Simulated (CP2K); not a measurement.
# singlet SiH+: a chain of runs

We compute a series of 9 runs (HF/SZV-MOLOPT-SR-GTH, UHF/DZVP-MOLOPT-SR-GTH, HF/DZVP-MOLOPT-SR-GTH, UHF/DZVP-MOLOPT-PBE-GTH, HF/DZVP-MOLOPT-PBE-GTH, UHF/TZVP-MOLOPT-PBE-GTH, HF/TZVP-MOLOPT-PBE-GTH, UHF/TZV2P-MOLOPT-PBE-GTH, and more) of HSi. 

The calculation is run with CP2K 2026.2.

## (1) The structure to begin with

SiH+: 2 atoms, total charge +1, spin state singlet. As SMILES of the parent species, `[SiH]`. The shape is that of a GFN2-xTB optimisation. That shape belongs to the parent species and isn't relaxed for this state.

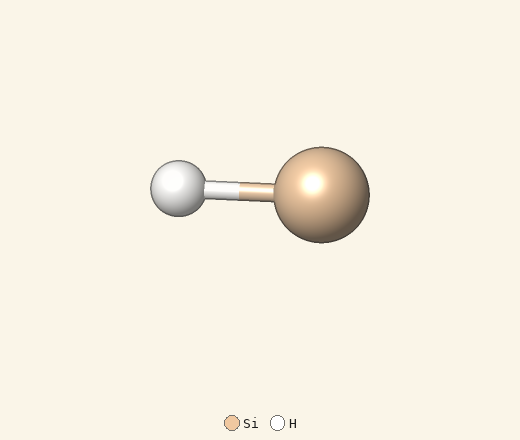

Viewed from a chosen angle; silicon light orange, hydrogen white.

## (2) Energy and forces at HF/SZV-MOLOPT-SR-GTH (core potential, admm exchange PBEX, admm type ADMM2) (run 1)

File mol.inp:

```
&GLOBAL
   PROJECT_NAME mol
   RUN_TYPE ENERGY_FORCE
   PRINT_LEVEL MEDIUM
&END GLOBAL
&FORCE_EVAL
   METHOD QS
   &DFT
      BASIS_SET_FILE_NAME BASIS_MOLOPT
      BASIS_SET_FILE_NAME BASIS_ADMM_UZH
      POTENTIAL_FILE_NAME GTH_POTENTIALS
      CHARGE 1
      # Quickstep
      &QS
         METHOD GPW
         EPS_DEFAULT 1.0E-10
      &END QS
      &MGRID
         CUTOFF 400
         REL_CUTOFF 50
         NGRIDS 4
      &END MGRID
      &POISSON
         PERIODIC NONE
         POISSON_SOLVER WAVELET
      &END POISSON
      &SCF
         SCF_GUESS ATOMIC
         EPS_SCF 1.0E-06
         MAX_SCF 30
         &OT
            MINIMIZER DIIS
            PRECONDITIONER FULL_ALL
         &END OT
         &OUTER_SCF
            EPS_SCF 1.0E-06
            MAX_SCF 5
         &END OUTER_SCF
      &END SCF
      &XC
         &XC_FUNCTIONAL NONE
         &END XC_FUNCTIONAL
         &HF
            FRACTION 1
            &SCREENING
               EPS_SCHWARZ 1.0E-09
            &END SCREENING
            &MEMORY
               MAX_MEMORY 1750
            &END MEMORY
         &END HF
      &END XC
      &AUXILIARY_DENSITY_MATRIX_METHOD
         ADMM_TYPE ADMM2
         EXCH_CORRECTION_FUNC PBEX
      &END AUXILIARY_DENSITY_MATRIX_METHOD
      &PRINT
         &MOMENTS
            PERIODIC F
            REFERENCE COM
            MAX_MOMENT 1
         &END MOMENTS
         &MO_CUBES
            NLUMO 1
            NHOMO -1
            WRITE_CUBE F
         &END MO_CUBES
         &HIRSHFELD OFF
         &END HIRSHFELD
      &END PRINT
   &END DFT
   # structure
   &SUBSYS
      &CELL
         ABC 9.7 9.7 9.7
         PERIODIC NONE
      &END CELL
      &COORD
         Si     0.000000     0.000000     0.000000
         H      0.000000     0.000000     1.516560
      &END COORD
      &TOPOLOGY
         &CENTER_COORDINATES
         &END CENTER_COORDINATES
      &END TOPOLOGY
      &KIND Si
         BASIS_SET ORB SZV-MOLOPT-SR-GTH-q4
         BASIS_SET AUX_FIT admm-tzp-q4
         POTENTIAL GTH-PBE-q4
      &END KIND
      &KIND H
         BASIS_SET ORB SZV-MOLOPT-SR-GTH-q1
         BASIS_SET AUX_FIT admm-tzp-q1
         POTENTIAL GTH-PBE-q1
      &END KIND
   &END SUBSYS
   &PRINT
      &FORCES ON
      &END FORCES
   &END PRINT
&END FORCE_EVAL
```

On the command line:

```sh
$ OMP_NUM_THREADS=2 cp2k.psmp -i mol.inp -o mol.out
```

What it wrote (excerpt; [...] marks lines left out):

```text
CP2K| version string:                                       CP2K version 2026.2
[...]
 GLOBAL| Method name                                                        CP2K
[...]
 GLOBAL| Run type                                                   ENERGY_FORCE
[...]
 DFT| Spin restricted Kohn-Sham (RKS) calculation                            RKS
 DFT| Multiplicity                                                             1
[...]
 DFT| Charge                                                                   1
[...]
 QS| Method:                                                                 GPW
[...]
 QS| Density cutoff [a.u.]:                                                200.0
[...]
 QS| Relative density cutoff [a.u.]:                                        25.0
[...]
                             - Atoms:                                          2
[...]
                             - Spherical basis functions:                      5
[...]
 Number of electrons:                                                          4
[...]
     1 OT DIIS     0.15E+00    2.9     0.22353735        -3.7740651333 -3.77E+00
[...]
    14 OT DIIS     0.15E+00    2.0     0.00000055        -3.9432842126 -1.63E-09
  *** SCF run converged in    14 steps ***
[...]
  Overlap energy of the core charge distribution:               0.00000000423964
  Self energy of the core charge distribution:                -11.66846638701042
  Core Hamiltonian energy:                                      2.15653805981500
  Hartree energy:                                               6.61274544477122
  Exchange-correlation energy:                                  0.00038589821675
  Hartree-Fock Exchange energy:                                -1.04448723267245
  Total energy:                                                -3.94328421264025
[...]
 HOMO - LUMO gap [eV] :   10.694913
 ENERGY| Total FORCE_EVAL ( QS ) energy [hartree]             -3.943284212640721
[...]
```

It took 33 s on 2 threads of Intel Xeon Platinum 8488C (Sapphire Rapids), shared host; peak memory 1.1 GiB.

## (3) Doublet neutral SiH: energy and gradient at UHF/DZVP-MOLOPT-SR-GTH (core potential, admm exchange PBEX, admm type ADMM2) (run 2)

File job.inp:

```
&GLOBAL
  PROJECT_NAME job
  RUN_TYPE ENERGY_FORCE
  PRINT_LEVEL MEDIUM
&END GLOBAL

&FORCE_EVAL
  METHOD Quickstep
  &DFT
    BASIS_SET_FILE_NAME BASIS_MOLOPT
    BASIS_SET_FILE_NAME BASIS_ADMM_UZH
    POTENTIAL_FILE_NAME GTH_POTENTIALS
    MULTIPLICITY 2
    SPIN_POLARIZED T
    &QS
      METHOD GPW
      EPS_DEFAULT 1.0E-10
    &END QS
    # plane-wave cutoff in Ry
    &MGRID
      CUTOFF 400
      REL_CUTOFF 50
      NGRIDS 4
    &END MGRID
    # no periodic images
    &POISSON
      PERIODIC NONE
      POISSON_SOLVER WAVELET
    &END POISSON
    &SCF
      SCF_GUESS ATOMIC
      EPS_SCF 1.0E-06
      MAX_SCF 40
      &OT
        MINIMIZER DIIS
        PRECONDITIONER FULL_ALL
      &END OT
      &OUTER_SCF
        EPS_SCF 1.0E-06
        MAX_SCF 5
      &END OUTER_SCF
    &END SCF
    # functional
    &XC
      &XC_FUNCTIONAL NONE
      &END XC_FUNCTIONAL
      # exact exchange
      &HF
        FRACTION 1
        &SCREENING
          EPS_SCHWARZ 1.0E-09
        &END SCREENING
        &MEMORY
          MAX_MEMORY 1750
        &END MEMORY
      &END HF
    &END XC
    &AUXILIARY_DENSITY_MATRIX_METHOD
      ADMM_TYPE ADMM2
      EXCH_CORRECTION_FUNC PBEX
    &END AUXILIARY_DENSITY_MATRIX_METHOD
    &PRINT
      &MOMENTS
        PERIODIC F
        REFERENCE COM
        MAX_MOMENT 1
      &END MOMENTS
      &MO_CUBES
        NLUMO 1
        NHOMO -1
        WRITE_CUBE F
      &END MO_CUBES
      &HIRSHFELD OFF
      &END HIRSHFELD
    &END PRINT
  &END DFT
  # atoms, cell and kinds
  &SUBSYS
    # vacuum box
    &CELL
      ABC 9.7 9.7 9.7
      PERIODIC NONE
    &END CELL
    &COORD
      Si     0.000000     0.000000     0.000000
      H      0.000000     0.000000     1.516560
    &END COORD
    &TOPOLOGY
      &CENTER_COORDINATES
      &END CENTER_COORDINATES
    &END TOPOLOGY
    &KIND Si
      BASIS_SET ORB DZVP-MOLOPT-SR-GTH-q4
      BASIS_SET AUX_FIT admm-tzp-q4
      POTENTIAL GTH-PBE-q4
    &END KIND
    &KIND H
      BASIS_SET ORB DZVP-MOLOPT-SR-GTH-q1
      BASIS_SET AUX_FIT admm-tzp-q1
      POTENTIAL GTH-PBE-q1
    &END KIND
  &END SUBSYS
  # extra output
  &PRINT
    &FORCES ON
    &END FORCES
  &END PRINT
&END FORCE_EVAL
```

On the command line:

```sh
$ OMP_NUM_THREADS=2 cp2k.psmp job.inp > job.out
```

What it wrote:

```text
CP2K| version string:                                       CP2K version 2026.2
 CP2K| Input file name                                                   job.inp

 GLOBAL| Basis set file name                                        BASIS_MOLOPT
 GLOBAL| Potential file name                                      GTH_POTENTIALS
 GLOBAL| Coordinate file name                                      __STD_INPUT__
 GLOBAL| Method name                                                        CP2K
 GLOBAL| Project name                                                        job
 GLOBAL| Run type                                                   ENERGY_FORCE
 GLOBAL| FFT library                                                       FFTW3
 GLOBAL| Diagonalization library                                       ScaLAPACK
 GLOBAL| Global print level                                               MEDIUM
 GLOBAL| Total number of message passing processes                             1
 GLOBAL| Number of threads for this process                                    2
 GLOBAL| CPU model name                          Intel(R) Xeon(R) Platinum 8488C

 CELL| Volume [angstrom^3]:                                           912.673000
 CELL| Vector a [angstrom]:       9.700     0.000     0.000   |a| =     9.700000
 CELL| Vector b [angstrom]:       0.000     9.700     0.000   |b| =     9.700000
 CELL| Vector c [angstrom]:       0.000     0.000     9.700   |c| =     9.700000
 CELL| Angle (b,c), alpha [degree]:                                    90.000000
 CELL| Angle (a,c), beta  [degree]:                                    90.000000
 CELL| Angle (a,b), gamma [degree]:                                    90.000000
 CELL| Numerically orthorhombic:                                             YES
 CELL| Periodicity                                                          NONE

 GENERATE|  Preliminary Number of Bonds generated:                             0
 GENERATE|  Achieved consistency in connectivity generation.

 DFT| Spin unrestricted (spin-polarized) Kohn-Sham calculation               UKS
 DFT| Multiplicity                                                             2
 DFT| Number of spin states                                                    2
 DFT| Charge                                                                   0
 DFT| Self-interaction correction (SIC)                                       NO
 DFT| Cutoffs: density                                              1.000000E-10
 DFT|          gradient                                             1.000000E-10
 DFT|          tau                                                  1.000000E-10
 DFT|          cutoff_smoothing_range                               0.000000E+00
 DFT| XC density smoothing                                                  NONE
 DFT| XC derivatives                                                          PW

 FUNCTIONAL| NO EXCHANGE-CORRELATION FUNCTIONAL USED.

 QS| Method:                                                                 GPW
 QS| Density plane wave grid type                        NON-SPHERICAL FULLSPACE
 QS| Number of grid levels:                                                    4
 QS| Density cutoff [a.u.]:                                                200.0
 QS| Multi grid cutoff [a.u.]: 1) grid level                               200.0
 QS|                           2) grid level                                66.7
 QS|                           3) grid level                                22.2
 QS|                           4) grid level                                 7.4
 QS| Grid level progression factor:                                          3.0
 QS| Relative density cutoff [a.u.]:                                        25.0
 QS| Interaction thresholds: eps_pgf_orb:                                1.0E-05
 QS|                         eps_filter_matrix:                          0.0E+00
 QS|                         eps_core_charge:                            1.0E-12
 QS|                         eps_rho_gspace:                             1.0E-10
 QS|                         eps_rho_rspace:                             1.0E-10
 QS|                         eps_gvg_rspace:                             1.0E-05
 QS|                         eps_ppl:                                    1.0E-02
 QS|                         eps_ppnl:                                   1.0E-07

 ADMM| Specific ADMM type specified                                        ADMM2
 ADMM| Density matrix purification method                                   NONE
 ADMM| Orbital projection on ADMM basis
 ADMM| eps_filter                                                0.000000000
 ADMM| Exchange functional in correction term                               PBEX

 ATOMIC KIND INFORMATION

  1. Atomic kind: Si                                    Number of atoms:       1

     Orbital Basis Set                                     DZVP-MOLOPT-SR-GTH-q4

       Number of orbital shell sets:                                           1
       Number of orbital shells:                                               5
       Number of primitive Cartesian functions:                                4
       Number of Cartesian basis functions:                                   14
       Number of spherical basis functions:                                   13
       Norm type:                                                              2

     Auxiliary Fit Basis Set                                         admm-tzp-q4

[... 165 lines left out ...]
  Step     Update method      Time    Convergence         Total energy    Change
[... 17 lines left out ...]
  Core Hamiltonian energy:                                      2.59003251577332
  Hartree energy:                                               6.14541374989517
  Exchange-correlation energy:                                 -0.00000514806576
  Hartree-Fock Exchange energy:                                -1.32602028867163
[... 1 line left out ...]
  Total energy:                                                -4.25904555383966
[... 1 line left out ...]
  outer SCF iter =    1 RMS gradient =   0.29E-04 energy =         -4.2590455538
[... 12 lines left out ...]
  Step     Update method      Time    Convergence         Total energy    Change
[... 16 lines left out ...]
  Core Hamiltonian energy:                                      2.59003655505448
  Hartree energy:                                               6.14541487354294
  Exchange-correlation energy:                                 -0.00000534527739
  Hartree-Fock Exchange energy:                                -1.32602574693860
[... 1 line left out ...]
  Total energy:                                                -4.25904604638935
[... 1 line left out ...]
  outer SCF iter =    2 RMS gradient =   0.33E-04 energy =         -4.2590460464
[... 12 lines left out ...]
  Step     Update method      Time    Convergence         Total energy    Change
[... 22 lines left out ...]
  Core Hamiltonian energy:                                      2.59004227744012
  Hartree energy:                                               6.14541660473304
  Exchange-correlation energy:                                 -0.00000565922640
  Hartree-Fock Exchange energy:                                -1.32603362812450
[... 1 line left out ...]
  Total energy:                                                -4.25904678794851
[... 1 line left out ...]
  outer SCF iter =    3 RMS gradient =   0.41E-04 energy =         -4.2590467879
[... 12 lines left out ...]
  Step     Update method      Time    Convergence         Total energy    Change
  ------------------------------------------------------------------------------
     1 OT DIIS     0.15E+00    7.0     0.00004118        -4.2590468107 -2.27E-08
     2 OT SD       0.15E+00    3.5     0.00004139        -4.2590468336 -2.30E-08
     3 OT SD       0.15E+00    3.5     0.00004161        -4.2590468568 -2.32E-08
[... 36 lines of this table left out ...]
    40 OT SD       0.15E+00    3.4     0.00005025        -4.2590479050 -3.38E-08

  Leaving inner SCF loop after reaching    40 steps.

  Electronic density on regular grids:         -5.0000000000        0.0000000000
  Core density on regular grids:                4.9999999992       -0.0000000008
  Total charge density on r-space grids:       -0.0000000008
  Total charge density g-space grids:          -0.0000000008

  Overlap energy of the core charge distribution:               0.00000000423964
  Self energy of the core charge distribution:                -11.66846638701042
  Core Hamiltonian energy:                                      2.59005092956917
  Hartree energy:                                               6.14541921957750
  Exchange-correlation energy:                                 -0.00000613476822
  Hartree-Fock Exchange energy:                                -1.32604553659155

  Total energy:                                                -4.25904790498388

  outer SCF iter =    4 RMS gradient =   0.50E-04 energy =         -4.2590479050

  ----------------------------------- OT ---------------------------------------
  Minimizer      : DIIS                : direct inversion
                                         in the iterative subspace
                                         using   7 DIIS vectors
                                         safer DIIS on
  Preconditioner : FULL_ALL            : diagonalization, state selective
  Precond_solver : DEFAULT
  stepsize       :    0.15000000                  energy_gap     :    0.08000000
  eps_taylor     :   0.10000E-15                  max_taylor     :             4
  ----------------------------------- OT ---------------------------------------

  Step     Update method      Time    Convergence         Total energy    Change
  ------------------------------------------------------------------------------
     1 OT DIIS     0.15E+00    6.8     0.00005051        -4.2590479392 -3.42E-08
     2 OT SD       0.15E+00    3.3     0.00005076        -4.2590479737 -3.45E-08
     3 OT SD       0.15E+00    3.4     0.00005102        -4.2590480086 -3.49E-08
[... 11 lines of this table left out ...]
    15 OT SD       0.15E+00    3.4     0.00005422        -4.2590484558 -3.94E-08
 Singular DIIS matrix
    16 OT SD       0.15E+00    3.3     0.00005449        -4.2590484956 -3.98E-08
 Singular DIIS matrix
    17 OT SD       0.15E+00    3.3     0.00005477        -4.2590485358 -4.02E-08
    18 OT SD       0.15E+00    3.4     0.00005505        -4.2590485764 -4.06E-08
    19 OT SD       0.15E+00    3.3     0.00005533        -4.2590486174 -4.10E-08
[... 20 lines of this table left out ...]
    40 OT SD       0.15E+00    5.1     0.00006149        -4.2590495814 -5.07E-08

  Leaving inner SCF loop after reaching    40 steps.

  Electronic density on regular grids:         -5.0000000000        0.0000000000
  Core density on regular grids:                4.9999999992       -0.0000000008
  Total charge density on r-space grids:       -0.0000000008
  Total charge density g-space grids:          -0.0000000008

  Overlap energy of the core charge distribution:               0.00000000423964
  Self energy of the core charge distribution:                -11.66846638701042
  Core Hamiltonian energy:                                      2.59006396546377
  Hartree energy:                                               6.14542315468710
  Exchange-correlation energy:                                 -0.00000685116966
  Hartree-Fock Exchange energy:                                -1.32606346761903

  Total energy:                                                -4.25904958140860

  outer SCF iter =    5 RMS gradient =   0.61E-04 energy =         -4.2590495814

  ----------------------------------- OT ---------------------------------------
  Minimizer      : DIIS                : direct inversion
                                         in the iterative subspace
                                         using   7 DIIS vectors
                                         safer DIIS on
  Preconditioner : FULL_ALL            : diagonalization, state selective
  Precond_solver : DEFAULT
  stepsize       :    0.15000000                  energy_gap     :    0.08000000
  eps_taylor     :   0.10000E-15                  max_taylor     :             4
  ----------------------------------- OT ---------------------------------------

  Step     Update method      Time    Convergence         Total energy    Change
  ------------------------------------------------------------------------------
     1 OT DIIS     0.15E+00   10.5     0.00006180        -4.2590496326 -5.12E-08
     2 OT SD       0.15E+00    5.2     0.00006211        -4.2590496843 -5.17E-08
     3 OT SD       0.15E+00    5.7     0.00006242        -4.2590497365 -5.22E-08
[... 36 lines of this table left out ...]
    40 OT SD       0.15E+00    3.9     0.00007500        -4.2590520835 -7.54E-08

  Leaving inner SCF loop after reaching    40 steps.

  Electronic density on regular grids:         -5.0000000000       -0.0000000000
  Core density on regular grids:                4.9999999992       -0.0000000008
  Total charge density on r-space grids:       -0.0000000009
  Total charge density g-space grids:          -0.0000000009

  Overlap energy of the core charge distribution:               0.00000000423964
  Self energy of the core charge distribution:                -11.66846638701042
  Core Hamiltonian energy:                                      2.59008360106032
  Hartree energy:                                               6.14542888727972
  Exchange-correlation energy:                                 -0.00000792673304
  Hartree-Fock Exchange energy:                                -1.32609026231280

  Total energy:                                                -4.25905208347657

  outer SCF iter =    6 RMS gradient =   0.75E-04 energy =         -4.2590520835
  outer SCF loop FAILED to converge after    6 iterations or  240 steps

 *******************************************************************************
 *   ___                                                                       *
 *  /   \                                                                      *
 * [ABORT]                                                                     *
 *  \___/     SCF run NOT converged. To continue the calculation regardless,   *
 *    |             please set the keyword IGNORE_CONVERGENCE_FAILURE.         *
 *  O/|                                                                        *
 * /| |                                                                        *
 * / \                                                            qs_scf.F:702 *
 *******************************************************************************

 ===== Routine Calling Stack =====

            4 scf_env_do_scf
            3 qs_energies
            2 qs_forces
            1 CP2K
```

It took 14 min on 2 threads of Intel Xeon Platinum 8488C (Sapphire Rapids), shared host; peak memory 1.3 GiB.

The run stopped without converging.

Run 3 isn't shown in full; the table further down has it.

[end of part 1 of 2]
